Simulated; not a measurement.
Molecular dynamics of CH4CuS (charge +1) (part 1 of 3)

- system: CH4CuS, charge +1
- method: RKS revPBE-D4/def2-SVP

It belongs to a series of runs on one base structure; here: dynamics from the start. Figures and captions count atoms from 1; the log counts them from 0 in places.

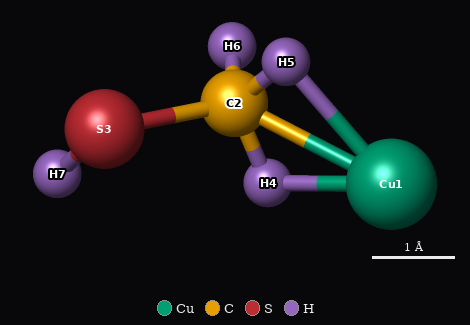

Fig. 1: The starting structure (ball-and-stick view, seen at a tilt; atoms are numbered from 1 in the order of the input). Sticks mark near contacts.

The input
```yaml
crystal:
  periodic: [false, false, false]
  atoms:
    - { symbol: Cu, position_ang: [-0.565467, 0.052309, -2.144911] }
    - { symbol: C, position_ang: [-0.155347, -0.267133, 0.027833] }
    - { symbol: S, position_ang: [-0.041595, 1.022275, 1.300329] }
    - { symbol: H, position_ang: [0.62418, -0.063322, -0.807388] }
    - { symbol: H, position_ang: [-1.239683, -0.304505, -0.280693] }
    - { symbol: H, position_ang: [0.08654, -1.293906, 0.369764] }
    - { symbol: H, position_ang: [1.291372, 0.854282, 1.535066] }
total_charge: 1
basis:
  gaussian: { orbitals: def2-SVP }
hamiltonian:
  xc: revpbe
  dispersion: d4
md:
  timestep: 0.5
  n_steps: 100
  ensemble: nvt_nose_hoover
  temperature: 1000.0
  initial_velocities: maxwell_boltzmann
  seed: 589598
  nose_hoover: { tau: 300.0, chain_length: 1 }
scf:
  lower_state_search: "off"
```

Run on 1 thread of Arm Neoverse V2, 24 GiB of memory available, shared host.

Command:
```bash
dft run input.yaml --threads 1 --pin off --max-ram 2048MiB --backend cpu --events-out ev --progress --plain --runs-dir out
```

What the program printed
```
Engine: dft, aarch64-unknown-linux-gnu
Functional definition: revPBE
  parameter kappa = 1.245
  parameter beta = 0.06672455060314922
  exchange = pbe_x(kappa = kappa, mu = beta*pi^2/3)
  correlation = pbe_c(beta = beta)
these checks for a lower state are left out or cut short: stability, starts, cluster_reference, orbital_swaps, neighbouring_geometries, increment
979 factors; their error is unknown
mean field evaluation 1: about -56536.9176 eV, gradient 9.9e1 eV
mean field evaluation 2: about -55749.4145 eV, gradient 3.1e2 eV
mean field evaluation 4: about -56547.8752 eV, gradient 6.4e1 eV
mean field evaluation 8: about -56554.6305 eV, gradient 5.9e0 eV
mean field evaluation 16: about -56554.6808 eV, gradient 9.0e-3 eV
mean field -56554.68077347 eV, -2078.3461842854 hartree, gradient 9.7e-6 eV, S^2 0.000000; 0 other end points of the search recorded, 0 dependent functions left out
the calculation of the forces begins
reference -56554.68086905 eV, -2078.3461877979 hartree; 27, 27 occupied and 56, 56 virtual orbitals, 979 factors
md step     0: t =     0.00 fs  T =  1000.0 K  F+E_penalty+E_count = -56555.04701452 eV  E_kin = 0.646300 eV  conserved = -56554.40071452 eV  (22 SCF iters)
these checks for a lower state are left out or cut short: stability, starts, cluster_reference, orbital_swaps, neighbouring_geometries, increment
979 factors; their error is unknown
mean field evaluation 32: about -56554.6613 eV, gradient 2.4e-6 eV
mean field -56554.66126813 eV, -2078.3454674775 hartree, gradient 2.4e-6 eV, S^2 0.000000; 0 other end points of the search recorded, 0 dependent functions left out
the calculation of the forces begins
reference -56554.66136362 eV, -2078.3454709866 hartree; 27, 27 occupied and 56, 56 virtual orbitals, 979 factors
md step     1: t =     0.50 fs  T =   970.2 K  F+E_penalty+E_count = -56555.02746204 eV  E_kin = 0.627024 eV  conserved = -56554.40043811 eV  (21 SCF iters, 3 dispersion substeps)
[... from here on the SCF iterations and repeated set-up lines of each step are left out, up to the last step ...]
md step     2: t =     1.00 fs  T =   888.3 K  F+E_penalty+E_count = -56554.97383741 eV  E_kin = 0.574137 eV  conserved = -56554.39970035 eV  (21 SCF iters, 3 dispersion substeps)
md step     3: t =     1.50 fs  T =   772.3 K  F+E_penalty+E_count = -56554.89783194 eV  E_kin = 0.499147 eV  conserved = -56554.39868506 eV  (21 SCF iters, 3 dispersion substeps)
md step     4: t =     2.00 fs  T =   646.6 K  F+E_penalty+E_count = -56554.81553856 eV  E_kin = 0.417909 eV  conserved = -56554.39763085 eV  (21 SCF iters, 3 dispersion substeps)
md step     5: t =     2.50 fs  T =   536.6 K  F+E_penalty+E_count = -56554.74359621 eV  E_kin = 0.346788 eV  conserved = -56554.39681168 eV  (22 SCF iters, 3 dispersion substeps)
md step     6: t =     3.00 fs  T =   461.8 K  F+E_penalty+E_count = -56554.69488961 eV  E_kin = 0.298443 eV  conserved = -56554.39645187 eV  (21 SCF iters, 3 dispersion substeps)
md step     7: t =     3.50 fs  T =   430.9 K  F+E_penalty+E_count = -56554.67510627 eV  E_kin = 0.278495 eV  conserved = -56554.39661909 eV  (22 SCF iters, 3 dispersion substeps)
md step     8: t =     4.00 fs  T =   440.2 K  F+E_penalty+E_count = -56554.68167980 eV  E_kin = 0.284494 eV  conserved = -56554.39719773 eV  (22 SCF iters, 3 dispersion substeps)
md step     9: t =     4.50 fs  T =   475.8 K  F+E_penalty+E_count = -56554.70549743 eV  E_kin = 0.307540 eV  conserved = -56554.39797392 eV  (21 SCF iters, 3 dispersion substeps)
md step    10: t =     5.00 fs  T =   519.0 K  F+E_penalty+E_count = -56554.73416799 eV  E_kin = 0.335438 eV  conserved = -56554.39875233 eV  (21 SCF iters, 3 dispersion substeps)
md step    11: t =     5.50 fs  T =   550.5 K  F+E_penalty+E_count = -56554.75517187 eV  E_kin = 0.355798 eV  conserved = -56554.39940314 eV  (21 SCF iters, 3 dispersion substeps)
md step    12: t =     6.00 fs  T =   554.5 K  F+E_penalty+E_count = -56554.75815888 eV  E_kin = 0.358378 eV  conserved = -56554.39981945 eV  (21 SCF iters, 3 dispersion substeps)
md step    13: t =     6.50 fs  T =   521.6 K  F+E_penalty+E_count = -56554.73689934 eV  E_kin = 0.337094 eV  conserved = -56554.39985252 eV  (21 SCF iters, 3 dispersion substeps)
md step    14: t =     7.00 fs  T =   452.4 K  F+E_penalty+E_count = -56554.69166155 eV  E_kin = 0.292386 eV  conserved = -56554.39933203 eV  (21 SCF iters, 3 dispersion substeps)
md step    15: t =     7.50 fs  T =   361.1 K  F+E_penalty+E_count = -56554.63155812 eV  E_kin = 0.233392 eV  conserved = -56554.39823114 eV  (21 SCF iters, 3 dispersion substeps)
md step    16: t =     8.00 fs  T =   274.8 K  F+E_penalty+E_count = -56554.57441234 eV  E_kin = 0.177603 eV  conserved = -56554.39688193 eV  (21 SCF iters, 3 dispersion substeps)
md step    17: t =     8.50 fs  T =   225.0 K  F+E_penalty+E_count = -56554.54128201 eV  E_kin = 0.145412 eV  conserved = -56554.39594914 eV  (21 SCF iters, 3 dispersion substeps)
md step    18: t =     9.00 fs  T =   233.0 K  F+E_penalty+E_count = -56554.54646314 eV  E_kin = 0.150568 eV  conserved = -56554.39598003 eV  (21 SCF iters, 3 dispersion substeps)
md step    19: t =     9.50 fs  T =   298.2 K  F+E_penalty+E_count = -56554.58954576 eV  E_kin = 0.192729 eV  conserved = -56554.39691023 eV  (21 SCF iters, 3 dispersion substeps)
md step    20: t =    10.00 fs  T =   399.7 K  F+E_penalty+E_count = -56554.65634362 eV  E_kin = 0.258317 eV  conserved = -56554.39813175 eV  (21 SCF iters, 3 dispersion substeps)
md step    21: t =    10.50 fs  T =   508.8 K  F+E_penalty+E_count = -56554.72772992 eV  E_kin = 0.328808 eV  conserved = -56554.39904316 eV  (21 SCF iters, 3 dispersion substeps)
md step    22: t =    11.00 fs  T =   602.5 K  F+E_penalty+E_count = -56554.78870898 eV  E_kin = 0.389414 eV  conserved = -56554.39943771 eV  (21 SCF iters, 3 dispersion substeps)
md step    23: t =    11.50 fs  T =   669.5 K  F+E_penalty+E_count = -56554.83198661 eV  E_kin = 0.432703 eV  conserved = -56554.39945079 eV  (21 SCF iters, 3 dispersion substeps)
md step    24: t =    12.00 fs  T =   707.6 K  F+E_penalty+E_count = -56554.85640836 eV  E_kin = 0.457294 eV  conserved = -56554.39930989 eV  (21 SCF iters, 3 dispersion substeps)
md step    25: t =    12.50 fs  T =   719.2 K  F+E_penalty+E_count = -56554.86374849 eV  E_kin = 0.464819 eV  conserved = -56554.39915426 eV  (21 SCF iters, 3 dispersion substeps)
md step    26: t =    13.00 fs  T =   708.4 K  F+E_penalty+E_count = -56554.85657062 eV  E_kin = 0.457830 eV  conserved = -56554.39899489 eV  (21 SCF iters, 3 dispersion substeps)
md step    27: t =    13.50 fs  T =   679.9 K  F+E_penalty+E_count = -56554.83790163 eV  E_kin = 0.439424 eV  conserved = -56554.39876266 eV  (21 SCF iters, 3 dispersion substeps)
md step    28: t =    14.00 fs  T =   640.6 K  F+E_penalty+E_count = -56554.81207349 eV  E_kin = 0.413996 eV  conserved = -56554.39839157 eV  (21 SCF iters, 3 dispersion substeps)
md step    29: t =    14.50 fs  T =   600.2 K  F+E_penalty+E_count = -56554.78549719 eV  E_kin = 0.387936 eV  conserved = -56554.39790353 eV  (21 SCF iters, 3 dispersion substeps)
md step    30: t =    15.00 fs  T =   571.0 K  F+E_penalty+E_count = -56554.76613534 eV  E_kin = 0.369056 eV  conserved = -56554.39744989 eV  (22 SCF iters, 3 dispersion substeps)
md step    31: t =    15.50 fs  T =   563.6 K  F+E_penalty+E_count = -56554.76110913 eV  E_kin = 0.364241 eV  conserved = -56554.39726600 eV  (22 SCF iters, 3 dispersion substeps)
md step    32: t =    16.00 fs  T =   581.9 K  F+E_penalty+E_count = -56554.77317532 eV  E_kin = 0.376065 eV  conserved = -56554.39753711 eV  (24 SCF iters, 3 dispersion substeps)
md step    33: t =    16.50 fs  T =   619.3 K  F+E_penalty+E_count = -56554.79805028 eV  E_kin = 0.400247 eV  conserved = -56554.39826091 eV  (25 SCF iters, 3 dispersion substeps)
md step    34: t =    17.00 fs  T =   658.9 K  F+E_penalty+E_count = -56554.82457685 eV  E_kin = 0.425860 eV  conserved = -56554.39920905 eV  (25 SCF iters, 3 dispersion substeps)
md step    35: t =    17.50 fs  T =   678.9 K  F+E_penalty+E_count = -56554.83826648 eV  E_kin = 0.438779 eV  conserved = -56554.40001570 eV  (25 SCF iters, 3 dispersion substeps)
md step    36: t =    18.00 fs  T =   660.9 K  F+E_penalty+E_count = -56554.82692495 eV  E_kin = 0.427169 eV  conserved = -56554.40032137 eV  (25 SCF iters, 3 dispersion substeps)
md step    37: t =    18.50 fs  T =   598.5 K  F+E_penalty+E_count = -56554.78614520 eV  E_kin = 0.386826 eV  conserved = -56554.39992087 eV  (25 SCF iters, 3 dispersion substeps)
md step    38: t =    19.00 fs  T =   501.4 K  F+E_penalty+E_count = -56554.72233469 eV  E_kin = 0.324069 eV  conserved = -56554.39889877 eV  (25 SCF iters, 3 dispersion substeps)
md step    39: t =    19.50 fs  T =   393.4 K  F+E_penalty+E_count = -56554.65124513 eV  E_kin = 0.254227 eV  conserved = -56554.39767783 eV  (25 SCF iters, 3 dispersion substeps)
md step    40: t =    20.00 fs  T =   302.2 K  F+E_penalty+E_count = -56554.59147502 eV  E_kin = 0.195317 eV  conserved = -56554.39683979 eV  (22 SCF iters, 3 dispersion substeps)
md step    41: t =    20.50 fs  T =   247.2 K  F+E_penalty+E_count = -56554.55578313 eV  E_kin = 0.159744 eV  conserved = -56554.39673875 eV  (22 SCF iters, 3 dispersion substeps)
md step    42: t =    21.00 fs  T =   231.0 K  F+E_penalty+E_count = -56554.54580113 eV  E_kin = 0.149268 eV  conserved = -56554.39724851 eV  (22 SCF iters, 3 dispersion substeps)
md step    43: t =    21.50 fs  T =   242.2 K  F+E_penalty+E_count = -56554.55372719 eV  E_kin = 0.156539 eV  conserved = -56554.39792031 eV  (21 SCF iters, 3 dispersion substeps)
md step    44: t =    22.00 fs  T =   265.0 K  F+E_penalty+E_count = -56554.56884978 eV  E_kin = 0.171239 eV  conserved = -56554.39836194 eV  (21 SCF iters, 3 dispersion substeps)
md step    45: t =    22.50 fs  T =   287.6 K  F+E_penalty+E_count = -56554.58354339 eV  E_kin = 0.185865 eV  conserved = -56554.39844974 eV  (21 SCF iters, 3 dispersion substeps)
md step    46: t =    23.00 fs  T =   306.3 K  F+E_penalty+E_count = -56554.59545474 eV  E_kin = 0.197965 eV  conserved = -56554.39828407 eV  (21 SCF iters, 3 dispersion substeps)
md step    47: t =    23.50 fs  T =   323.5 K  F+E_penalty+E_count = -56554.60627680 eV  E_kin = 0.209055 eV  conserved = -56554.39804241 eV  (21 SCF iters, 3 dispersion substeps)
md step    48: t =    24.00 fs  T =   343.7 K  F+E_penalty+E_count = -56554.61917937 eV  E_kin = 0.222156 eV  conserved = -56554.39787130 eV  (21 SCF iters, 3 dispersion substeps)
md step    49: t =    24.50 fs  T =   370.7 K  F+E_penalty+E_count = -56554.63655775 eV  E_kin = 0.239589 eV  conserved = -56554.39784707 eV  (22 SCF iters, 3 dispersion substeps)
md step    50: t =    25.00 fs  T =   405.0 K  F+E_penalty+E_count = -56554.65879765 eV  E_kin = 0.261735 eV  conserved = -56554.39797485 eV  (22 SCF iters, 3 dispersion substeps)
md step    51: t =    25.50 fs  T =   443.9 K  F+E_penalty+E_count = -56554.68414274 eV  E_kin = 0.286894 eV  conserved = -56554.39819895 eV  (25 SCF iters, 3 dispersion substeps)
md step    52: t =    26.00 fs  T =   482.9 K  F+E_penalty+E_count = -56554.70950762 eV  E_kin = 0.312078 eV  conserved = -56554.39842281 eV  (25 SCF iters, 3 dispersion substeps)
md step    53: t =    26.50 fs  T =   517.4 K  F+E_penalty+E_count = -56554.73191809 eV  E_kin = 0.334416 eV  conserved = -56554.39854169 eV  (25 SCF iters, 3 dispersion substeps)
md step    54: t =    27.00 fs  T =   545.6 K  F+E_penalty+E_count = -56554.75003575 eV  E_kin = 0.352631 eV  conserved = -56554.39849532 eV  (25 SCF iters, 3 dispersion substeps)
md step    55: t =    27.50 fs  T =   569.1 K  F+E_penalty+E_count = -56554.76496144 eV  E_kin = 0.367781 eV  conserved = -56554.39832448 eV  (25 SCF iters, 3 dispersion substeps)
md step    56: t =    28.00 fs  T =   591.9 K  F+E_penalty+E_count = -56554.77952449 eV  E_kin = 0.382544 eV  conserved = -56554.39818212 eV  (24 SCF iters, 3 dispersion substeps)
md step    57: t =    28.50 fs  T =   617.3 K  F+E_penalty+E_count = -56554.79596477 eV  E_kin = 0.398973 eV  conserved = -56554.39825387 eV  (25 SCF iters, 3 dispersion substeps)
md step    58: t =    29.00 fs  T =   643.6 K  F+E_penalty+E_count = -56554.81323629 eV  E_kin = 0.415956 eV  conserved = -56554.39860589 eV  (22 SCF iters, 3 dispersion substeps)
md step    59: t =    29.50 fs  T =   662.9 K  F+E_penalty+E_count = -56554.82612848 eV  E_kin = 0.428444 eV  conserved = -56554.39907788 eV  (22 SCF iters, 3 dispersion substeps)
md step    60: t =    30.00 fs  T =   665.0 K  F+E_penalty+E_count = -56554.82766521 eV  E_kin = 0.429777 eV  conserved = -56554.39935027 eV  (21 SCF iters, 3 dispersion substeps)
md step    61: t =    30.50 fs  T =   643.8 K  F+E_penalty+E_count = -56554.81373593 eV  E_kin = 0.416086 eV  conserved = -56554.39918096 eV  (22 SCF iters, 3 dispersion substeps)
md step    62: t =    31.00 fs  T =   602.7 K  F+E_penalty+E_count = -56554.78655981 eV  E_kin = 0.389528 eV  conserved = -56554.39862847 eV  (22 SCF iters, 3 dispersion substeps)
md step    63: t =    31.50 fs  T =   553.1 K  F+E_penalty+E_count = -56554.75382786 eV  E_kin = 0.357441 eV  conserved = -56554.39804571 eV  (22 SCF iters, 3 dispersion substeps)
md step    64: t =    32.00 fs  T =   506.9 K  F+E_penalty+E_count = -56554.72367544 eV  E_kin = 0.327593 eV  conserved = -56554.39779991 eV  (21 SCF iters, 3 dispersion substeps)
md step    65: t =    32.50 fs  T =   469.2 K  F+E_penalty+E_count = -56554.69943698 eV  E_kin = 0.303239 eV  conserved = -56554.39796965 eV  (22 SCF iters, 3 dispersion substeps)
md step    66: t =    33.00 fs  T =   436.2 K  F+E_penalty+E_count = -56554.67844006 eV  E_kin = 0.281942 eV  conserved = -56554.39832096 eV  (21 SCF iters, 3 dispersion substeps)
md step    67: t =    33.50 fs  T =   400.1 K  F+E_penalty+E_count = -56554.65527625 eV  E_kin = 0.258600 eV  conserved = -56554.39854700 eV  (22 SCF iters, 3 dispersion substeps)
md step    68: t =    34.00 fs  T =   355.4 K  F+E_penalty+E_count = -56554.62628685 eV  E_kin = 0.229713 eV  conserved = -56554.39848909 eV  (22 SCF iters, 3 dispersion substeps)
md step    69: t =    34.50 fs  T =   303.0 K  F+E_penalty+E_count = -56554.59205600 eV  E_kin = 0.195838 eV  conserved = -56554.39817213 eV  (22 SCF iters, 3 dispersion substeps)
md step    70: t =    35.00 fs  T =   249.9 K  F+E_penalty+E_count = -56554.55721159 eV  E_kin = 0.161482 eV  conserved = -56554.39771806 eV  (21 SCF iters, 3 dispersion substeps)
md step    71: t =    35.50 fs  T =   206.4 K  F+E_penalty+E_count = -56554.52865694 eV  E_kin = 0.133413 eV  conserved = -56554.39726088 eV  (21 SCF iters, 3 dispersion substeps)
md step    72: t =    36.00 fs  T =   183.5 K  F+E_penalty+E_count = -56554.51348257 eV  E_kin = 0.118612 eV  conserved = -56554.39691217 eV  (21 SCF iters, 3 dispersion substeps)
md step    73: t =    36.50 fs  T =   189.5 K  F+E_penalty+E_count = -56554.51715555 eV  E_kin = 0.122463 eV  conserved = -56554.39675830 eV  (22 SCF iters, 3 dispersion substeps)
md step    74: t =    37.00 fs  T =   228.0 K  F+E_penalty+E_count = -56554.54210729 eV  E_kin = 0.147341 eV  conserved = -56554.39685976 eV  (22 SCF iters, 3 dispersion substeps)
md step    75: t =    37.50 fs  T =   296.6 K  F+E_penalty+E_count = -56554.58677733 eV  E_kin = 0.191669 eV  conserved = -56554.39723783 eV  (22 SCF iters, 3 dispersion substeps)
md step    76: t =    38.00 fs  T =   386.3 K  F+E_penalty+E_count = -56554.64532806 eV  E_kin = 0.249653 eV  conserved = -56554.39785222 eV  (21 SCF iters, 3 dispersion substeps)
md step    77: t =    38.50 fs  T =   482.8 K  F+E_penalty+E_count = -56554.70835160 eV  E_kin = 0.312005 eV  conserved = -56554.39858426 eV  (21 SCF iters, 3 dispersion substeps)
md step    78: t =    39.00 fs  T =   569.2 K  F+E_penalty+E_count = -56554.76478860 eV  E_kin = 0.367860 eV  conserved = -56554.39924126 eV  (21 SCF iters, 3 dispersion substeps)
md step    79: t =    39.50 fs  T =   630.9 K  F+E_penalty+E_count = -56554.80494261 eV  E_kin = 0.407748 eV  conserved = -56554.39959472 eV  (21 SCF iters, 3 dispersion substeps)
md step    80: t =    40.00 fs  T =   660.6 K  F+E_penalty+E_count = -56554.82394234 eV  E_kin = 0.426974 eV  conserved = -56554.39946186 eV  (21 SCF iters, 3 dispersion substeps)
md step    81: t =    40.50 fs  T =   662.4 K  F+E_penalty+E_count = -56554.82436668 eV  E_kin = 0.428136 eV  conserved = -56554.39882190 eV  (21 SCF iters, 3 dispersion substeps)
md step    82: t =    41.00 fs  T =   651.6 K  F+E_penalty+E_count = -56554.81632793 eV  E_kin = 0.421111 eV  conserved = -56554.39790516 eV  (21 SCF iters, 3 dispersion substeps)
md step    83: t =    41.50 fs  T =   649.0 K  F+E_penalty+E_count = -56554.81381758 eV  E_kin = 0.419450 eV  conserved = -56554.39715311 eV  (21 SCF iters, 3 dispersion substeps)
md step    84: t =    42.00 fs  T =   671.5 K  F+E_penalty+E_count = -56554.82807506 eV  E_kin = 0.433965 eV  conserved = -56554.39699494 eV  (21 SCF iters, 3 dispersion substeps)
md step    85: t =    42.50 fs  T =   722.2 K  F+E_penalty+E_count = -56554.86132598 eV  E_kin = 0.466762 eV  conserved = -56554.39755468 eV  (21 SCF iters, 3 dispersion substeps)
md step    86: t =    43.00 fs  T =   788.5 K  F+E_penalty+E_count = -56554.90502940 eV  E_kin = 0.509587 eV  conserved = -56554.39854860 eV  (21 SCF iters, 3 dispersion substeps)
md step    87: t =    43.50 fs  T =   847.6 K  F+E_penalty+E_count = -56554.94403518 eV  E_kin = 0.547782 eV  conserved = -56554.39948458 eV  (21 SCF iters, 3 dispersion substeps)
md step    88: t =    44.00 fs  T =   877.6 K  F+E_penalty+E_count = -56554.96380921 eV  E_kin = 0.567191 eV  conserved = -56554.39998287 eV  (21 SCF iters, 3 dispersion substeps)
md step    89: t =    44.50 fs  T =   866.1 K  F+E_penalty+E_count = -56554.95617376 eV  E_kin = 0.559729 eV  conserved = -56554.39994363 eV  (22 SCF iters, 3 dispersion substeps)
md step    90: t =    45.00 fs  T =   812.6 K  F+E_penalty+E_count = -56554.92104523 eV  E_kin = 0.525179 eV  conserved = -56554.39949508 eV  (22 SCF iters, 3 dispersion substeps)
md step    91: t =    45.50 fs  T =   726.7 K  F+E_penalty+E_count = -56554.86473519 eV  E_kin = 0.469634 eV  conserved = -56554.39885006 eV  (22 SCF iters, 3 dispersion substeps)
md step    92: t =    46.00 fs  T =   622.8 K  F+E_penalty+E_count = -56554.79684112 eV  E_kin = 0.402503 eV  conserved = -56554.39819265 eV  (22 SCF iters, 3 dispersion substeps)
md step    93: t =    46.50 fs  T =   516.4 K  F+E_penalty+E_count = -56554.72742436 eV  E_kin = 0.333734 eV  conserved = -56554.39763537 eV  (21 SCF iters, 3 dispersion substeps)
md step    94: t =    47.00 fs  T =   420.8 K  F+E_penalty+E_count = -56554.66519293 eV  E_kin = 0.271987 eV  conserved = -56554.39722525 eV  (22 SCF iters, 3 dispersion substeps)
md step    95: t =    47.50 fs  T =   346.2 K  F+E_penalty+E_count = -56554.61666385 eV  E_kin = 0.223776 eV  conserved = -56554.39696910 eV  (22 SCF iters, 3 dispersion substeps)
md step    96: t =    48.00 fs  T =   299.0 K  F+E_penalty+E_count = -56554.58595853 eV  E_kin = 0.193233 eV  conserved = -56554.39686049 eV  (22 SCF iters, 3 dispersion substeps)
md step    97: t =    48.50 fs  T =   281.8 K  F+E_penalty+E_count = -56554.57484373 eV  E_kin = 0.182129 eV  conserved = -56554.39689726 eV  (22 SCF iters, 3 dispersion substeps)
md step    98: t =    49.00 fs  T =   293.8 K  F+E_penalty+E_count = -56554.58274542 eV  E_kin = 0.189888 eV  conserved = -56554.39708895 eV  (22 SCF iters, 3 dispersion substeps)
md step    99: t =    49.50 fs  T =   330.3 K  F+E_penalty+E_count = -56554.60664456 eV  E_kin = 0.213484 eV  conserved = -56554.39744548 eV  (21 SCF iters, 3 dispersion substeps)
these checks for a lower state are left out or cut short: stability, starts, cluster_reference, orbital_swaps, neighbouring_geometries, increment
979 factors; their error is unknown
mean field -56554.26873746 eV, -2078.3310422416 hartree, gradient 2.7e-6 eV, S^2 0.000000; 0 other end points of the search recorded, 0 dependent functions left out
the calculation of the forces begins
reference -56554.26883149 eV, -2078.3310456972 hartree; 27, 27 occupied and 56, 56 virtual orbitals, 979 factors
md step   100: t =    50.00 fs  T =   382.8 K  F+E_penalty+E_count = -56554.64101822 eV  E_kin = 0.247415 eV  conserved = -56554.39795117 eV  (21 SCF iters, 3 dispersion substeps)
```

The revPBE-D4/def2-SVP dynamics run behind this (7 atoms in its input) took 2.6 min of wall time on one thread of Arm Neoverse V2. The machine was shared with other jobs. The program was a development build.
